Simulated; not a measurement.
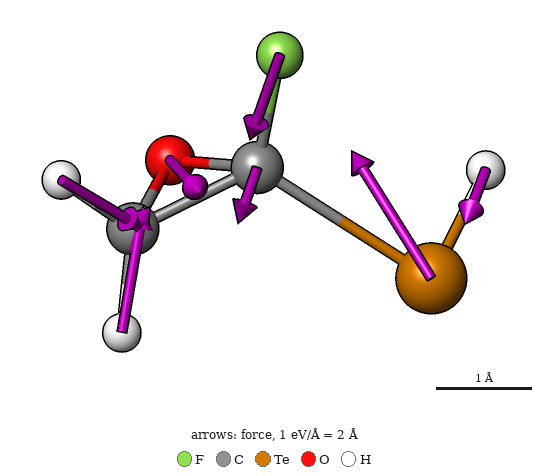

Starting geometry of C2H3FOTe with the computed forces as purple arrows. The picture is a ball-and-stick view, seen at a tilt.

The start comes from PBE-D4/def2-SVP.

All numbers below come from RKS PBE0-D4/def2-TZVP.

The input:
```yaml
crystal:
  periodic: [false, false, false]
  atoms:
    - {symbol: F, position_ang: [-1.550645, 0.288836, 0.642726]}
    - {symbol: C, position_ang: [-0.283431, 0.110122, 0.176940]}
    - {symbol: Te, position_ang: [1.225090, 0.607830, 1.684547]}
    - {symbol: C, position_ang: [-0.043731, -0.917988, -0.847214]}
    - {symbol: O, position_ang: [-0.090946, 0.508707, -1.130112]}
    - {symbol: H, position_ang: [0.800863, 2.231879, 1.589666]}
    - {symbol: H, position_ang: [0.947787, -1.396262, -0.954149]}
    - {symbol: H, position_ang: [-0.912887, -1.490225, -1.218205]}
basis:
  gaussian: {orbitals: def2-TZVP}
hamiltonian: {xc: pbe0, dispersion: d4}
relax: {f_tol: 0.005, max_steps: 150}
```

Command:
```bash
dft run in.yaml --threads 4 --pin off --events-out ev --progress --plain --max-ram 10444MiB
```

Question: What follows when this structure is relaxed?

Answer: It isn't relaxed: the largest force vector, on Te3, is 0.82 eV/Å. The final displacements follow the starting forces only in part (cosine between the two patterns 0.55). Over 9 accepted moves (10 points after the start) the energy falls by 1.17 kcal/mol. Largest force component: 0.6 eV/Å at the start, 0.0037 eV/Å at the end. The line search rejected the trial step at point 9 of the run, counted from 0. The atom that moves furthest after the best rigid fit is H6 (0.070 Å). Largest moves by element: H 0.070 Å, Te 0.053 Å, F 0.033 Å, O 0.026 Å, C 0.019 Å. Near-neighbour distances that change, for instance: C2–Te3 2.190 → 2.138 Å, Te3–H6 1.681 → 1.657 Å, C4–H7 1.106 → 1.086 Å, C4–H8 1.105 → 1.086 Å.

A run of the PBE0-D4/def2-TZVP relaxation behind this (8 atoms in its input) took 38 s (wall time) on 4 threads of Arm Neoverse V1. The host was shared, and the program was a development build.
